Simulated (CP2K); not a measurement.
# C4H7O (SMILES [CH2]C(=C)OC), run twice

Aim: energy and gradient of C4H7O at GFN2-xTB.

Program for the calculation: CP2K 2026.2.

2 further runs of the same task are left out: 2 set aside as unsound or not needed.

## Step 1: Starting point

The species is C4H7O (12 atoms), meant as a doublet with charge 0. As SMILES, `[CH2]C(=C)OC`. The shape is that of a GFN2-xTB optimisation. This is one conformer, not always the lowest.

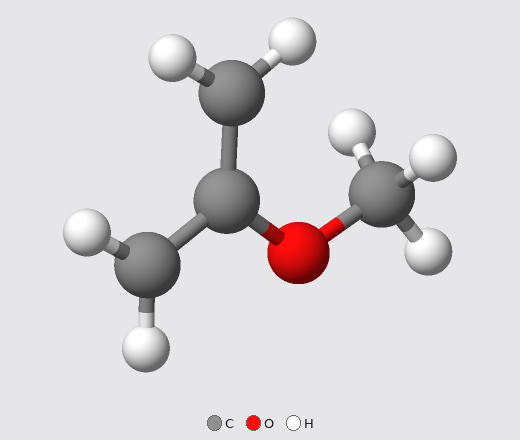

The structure, seen from a chosen angle (carbon grey, oxygen red, hydrogen white).

## Step 2: Try one

run.inp reads:

```
&FORCE_EVAL
   METHOD QUICKSTEP
   &DFT
      MULTIPLICITY 2
      UKS T
      ! Quickstep
      &QS
         METHOD XTB
         EPS_DEFAULT 1.0E-10
         &XTB
            GFN_TYPE TBLITE
            &TBLITE
               METHOD GFN2
            &END TBLITE
            CHECK_ATOMIC_CHARGES F
         &END XTB
      &END QS
      &POISSON
         PERIODIC NONE
         POISSON_SOLVER ANALYTIC
      &END POISSON
      &SCF
         SCF_GUESS ATOMIC
         EPS_SCF 1.0E-06
         MAX_SCF 150
         ADDED_MOS 8
         &DIAGONALIZATION
            ALGORITHM STANDARD
         &END DIAGONALIZATION
         &MIXING
            METHOD DIRECT_P_MIXING
            ALPHA 0.4
         &END MIXING
         &SMEAR ON
            METHOD FERMI_DIRAC
            ELECTRONIC_TEMPERATURE [K] 300
         &END SMEAR
      &END SCF
      &PRINT
         &MOMENTS
            PERIODIC F
            REFERENCE COM
            MAX_MOMENT 1
         &END MOMENTS
         &MO ON
            ENERGIES T
            OCCUPATION_NUMBERS T
            NDIGITS 6
            &EACH
               QS_SCF 0
            &END EACH
            ADD_LAST NUMERIC
         &END MO
         &HIRSHFELD OFF
         &END HIRSHFELD
      &END PRINT
   &END DFT
   &SUBSYS
      &CELL
         ABC 15.6 15.4 16.5
         PERIODIC NONE
      &END CELL
      &COORD
         C      0.093820     0.889760     1.038310
         C     -0.402230    -0.228950     0.408090
         C     -1.355000    -1.043700     0.995360
         O     -0.007580    -0.636040    -0.837930
         C      0.953210     0.129120    -1.520310
         H     -0.267430     1.140460     2.016760
         H      0.831090     1.537330     0.605230
         H     -1.720150    -1.907640     0.475030
         H     -1.736740    -0.822210     1.971940
         H      1.112090    -0.377880    -2.470680
         H      1.900340     0.172180    -0.972020
         H      0.598580     1.147570    -1.709790
      &END COORD
      &TOPOLOGY
         &CENTER_COORDINATES
         &END CENTER_COORDINATES
      &END TOPOLOGY
   &END SUBSYS
   ! extra output
   &PRINT
      &FORCES ON
      &END FORCES
   &END PRINT
&END FORCE_EVAL

&GLOBAL
   PROJECT_NAME run
   RUNTYPE ENERGY_FORCE
   PRINT_LEVEL MEDIUM
&END GLOBAL
```

Run with:

```sh
$ OMP_NUM_THREADS=1 cp2k.psmp -i run.inp -o run.out
```

Log:

```text
Possible matches for unknown keyword

 RUNTYPE

   keyword RUN_TYPE in section %__ROOT__%GLOBAL score:  109
   enum RTP in section %__ROOT__%GLOBAL for keyword RUN_TYPE score:  106
   enum AUTO in section %__ROOT__%GLOBAL for keyword ELPA_KERNEL score:  105
   enum NONE in section %__ROOT__%GLOBAL for keyword RUN_TYPE score:  105
   enum PINT in section %__ROOT__%GLOBAL for keyword RUN_TYPE score:  105

 *******************************************************************************
 *   ___                                                                       *
 *  /   \                                                                      *
 * [ABORT]                                                                     *
 *  \___/           found an unknown keyword RUNTYPE in section GLOBAL         *
 *    |                                                                        *
 *  O/|                                                                        *
 * /| |                                                                        *
 * / \                                               input/input_parsing.F:253 *
 *******************************************************************************

 ===== Routine Calling Stack =====

            3 section_vals_parse
            2 section_vals_parse
            1 read_input

Program received signal SIGABRT: Process abort signal.

Backtrace for this error:
#0  0x5bf875cdf957 in ???
#1  0x5bf896594cac in __pthread_kill_implementation
#2  0x5bf89653bfb7 in raise
#3  0x5bf896525d37 in abort
#4  0x5bf8763b2d83 in ???
#5  0x5bf8763b4297 in ???
#6  0x5bf8765242b7 in ???
#7  0x5bf8765238f7 in ???
#8  0x5bf875df9807 in ???
#9  0x5bf876664e8b in ???
#10  0x5bf876669d0b in ???
#11  0x5bf875d80db3 in ???
#12  0x5bf875d7ef13 in ???
#13  0x5bf896526573 in __libc_start_call_main
#14  0x5bf896526657 in __libc_start_main_impl
#15  0x5bf875d7f06f in ???
#16  0xffffffffffffffff in ???
```

It took 0.24 s on 1 thread of Arm Neoverse V2, shared host.

## Step 3: What went wrong

The input was rejected.

The telling line is `Possible matches for unknown keyword`. The fault: the input text is malformed or holds a word that the program doesn't know.

## Step 4: Second attempt

molecule.inp reads:

```
&GLOBAL
    PROJECT_NAME molecule
    RUN_TYPE ENERGY_FORCE
    PRINT_LEVEL MEDIUM
&END
&FORCE_EVAL
    METHOD Quickstep
    &DFT
        MULTIPLICITY 2
        UNRESTRICTED_KOHN_SHAM T
        &QS
            METHOD XTB
            EPS_DEFAULT 1.0E-10
            &XTB
                GFN_TYPE TBLITE
                &TBLITE
                    METHOD GFN2
                &END
                CHECK_ATOMIC_CHARGES F
            &END
        &END
        &POISSON
            PERIODIC NONE
            POISSON_SOLVER ANALYTIC
        &END
        &SCF
            SCF_GUESS ATOMIC
            EPS_SCF 1.0E-06
            MAX_SCF 150
            ADDED_MOS 8
            &DIAGONALIZATION
                ALGORITHM STANDARD
            &END
            &MIXING
                METHOD DIRECT_P_MIXING
                ALPHA 0.4
            &END
            &SMEAR ON
                METHOD FERMI_DIRAC
                ELECTRONIC_TEMPERATURE [K] 300
            &END
        &END
        &PRINT
            &MOMENTS
                PERIODIC F
                REFERENCE COM
                MAX_MOMENT 1
            &END
            &MO ON
                ENERGIES T
                OCCUPATION_NUMBERS T
                NDIGITS 6
                &EACH
                    QS_SCF 0
                &END
                ADD_LAST NUMERIC
            &END
            &HIRSHFELD OFF
            &END
        &END
    &END
    &SUBSYS
        &CELL
            ABC 15.6 15.4 16.5
            PERIODIC NONE
        &END
        &COORD
            C      0.093820     0.889760     1.038310
            C     -0.402230    -0.228950     0.408090
            C     -1.355000    -1.043700     0.995360
            O     -0.007580    -0.636040    -0.837930
            C      0.953210     0.129120    -1.520310
            H     -0.267430     1.140460     2.016760
            H      0.831090     1.537330     0.605230
            H     -1.720150    -1.907640     0.475030
            H     -1.736740    -0.822210     1.971940
            H      1.112090    -0.377880    -2.470680
            H      1.900340     0.172180    -0.972020
            H      0.598580     1.147570    -1.709790
        &END
        &TOPOLOGY
            &CENTER_COORDINATES
            &END
        &END
    &END
    &PRINT
        &FORCES ON
        &END
    &END
&END
```

Run with:

```sh
$ OMP_NUM_THREADS=1 cp2k.psmp -i molecule.inp -o molecule.out
```

Log:

```text
CP2K| version string:                                       CP2K version 2026.2
[...]
 GLOBAL| Method name                                                        CP2K
[...]
 GLOBAL| Run type                                                   ENERGY_FORCE
[...]
                             - Atoms:                                         12
[...]
                             - Spherical basis functions:                     27
[...]
 Number of electrons:                                                         15
[...]
  *** SCF run converged in    13 steps ***
[...]
  Fermi energy:                                                -0.32536461985029
[...]
 TB_DIPOLE| Moment [Debye]          0.54841480       0.67066218      -0.07846622
 TB_DIPOLE| Derivative [a.u.]       0.00000000       0.00000000       0.00000000
[...]
 ENERGY| Total FORCE_EVAL ( QS ) energy [hartree]            -16.108515778929529
 FORCES| Atomic forces [hartree/bohr]
 FORCES|   Atom     x               y               z               |f|
 FORCES|      1 -2.50533978E-04 -5.04887285E-04 -2.81005824E-04   6.29795775E-04
 FORCES|      2  1.25478823E-03  1.21835140E-03 -5.66239529E-04   1.83834188E-03
 FORCES|      3 -8.72277454E-04 -6.98160521E-04  6.53127922E-04   1.29416852E-03
 FORCES|      4  2.06658387E-04  2.61543209E-04 -5.74647041E-05   3.38252467E-04
 FORCES|      5 -3.47339240E-05 -2.15129539E-04  1.49628050E-04   2.64340155E-04
 FORCES|      6  1.85722257E-05  9.01735185E-05  6.83886042E-05   1.14687367E-04
 FORCES|      7  1.92445740E-05  6.56449049E-05  2.24431120E-05   7.19951418E-05
 FORCES|      8 -9.38484092E-05 -2.20523005E-04 -1.00169060E-04   2.59753268E-04
 FORCES|      9 -1.19152533E-04  1.07105402E-05  2.01837811E-04   2.34628523E-04
 FORCES|     10  3.79446455E-05 -3.17707189E-05 -1.45719253E-04   1.53893715E-04
 FORCES|     11 -2.80983600E-05 -1.21325210E-04  3.90234181E-05   1.30507286E-04
 FORCES|     12 -1.38563408E-04  1.45372704E-04  1.61494524E-05   2.01479145E-04
 FORCES| Sum    -1.68186862E-16 -1.39699450E-16 -1.05865566E-16
[...]
```

It took 0.24 s on 1 thread of Arm Neoverse V2, shared host.

## Step 5: Results

At GFN2-xTB:

| quantity | value |
| --- | --- |
| total energy | -16.10852 Eh |
| dipole moment (from atomic charges alone) | 0.87 D |
| HOMO energy (highest over α and β) | -9.26 eV |
| LUMO energy (lowest over α and β) | -8.45 eV |
| largest force on an atom | 0.095 eV/Å |

What this shows: The dipole comes from point charges on the atoms alone, without atomic dipoles, so it is partial.
